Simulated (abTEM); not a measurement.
# Simulated microscope pictures of ScCu along [001]

ScCu in the cubic space group Pm3̄m, with a = 3.262 Å. Multislice simulation (abTEM) with 200 keV electrons focused to a probe of 18 mrad half-angle, through 39 Å of crystal along [001], with the atoms at rest. The potential is that of free atoms plus the change by bonding from a density by PBE in GPAW (a 450 eV cutoff and 7 × 7 × 7 k-points). The annular bright-field detector collects from 9 to 18 mrad. Symbols in the lower left quarter mark the atom columns.

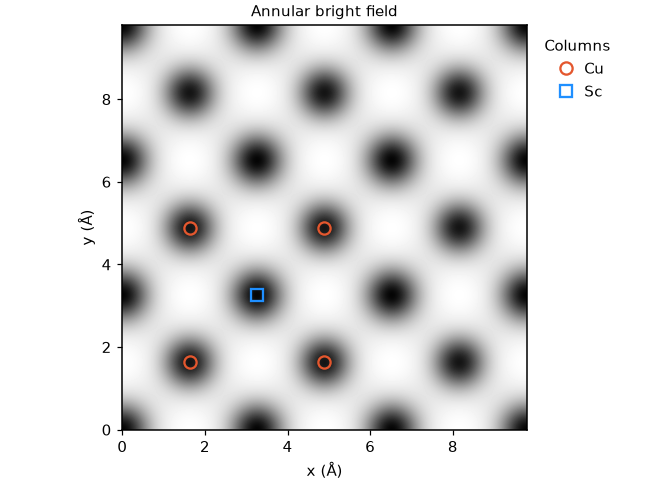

In the annular bright field atoms are dark: the Sc column lies about 35 % under the open gap and Cu about 33 %.

The structure is taken as given: this run doesn't tell whether it is the form that the compound takes at room conditions.

Cost of the run (abTEM, STEM image, ScCu): 4.6 s of wall time on 1 thread of Arm Neoverse V2, shared host.
